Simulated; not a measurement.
# Layer-resolved density of states of Si/Cu(111)

The density of states of Si/Cu(111), projected onto the atoms of each layer (PBE, 6 × 6 k-points in the plane). Symbols along the top name the layers, the dashed line is the Fermi level. The brightest or darkest 1 % of values share one colour.

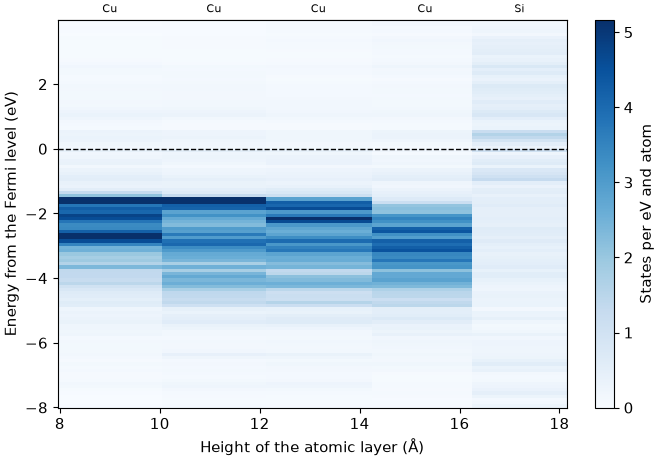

Within 1 eV of the Fermi level the Si layer at 17.2 Å has the most states, 0.74 per eV and atom, and the Cu layers at 11.1, 13.2 and 15.3 Å the fewest, 0.23. There is one Si atom to 11.3 Å² of surface. Si sits on the upper face alone, in fcc hollows; whether it would rather sit elsewhere isn't told here. The lower face is bare.

Values given without a source come from calculations.

Measured cost: 5.7 min on 4 threads of Arm Neoverse V1, shared host (relaxation of atoms and DOS, PBE, Cu8Si, 18 atoms, k-mesh 6×6×1, cutoff 420 eV).
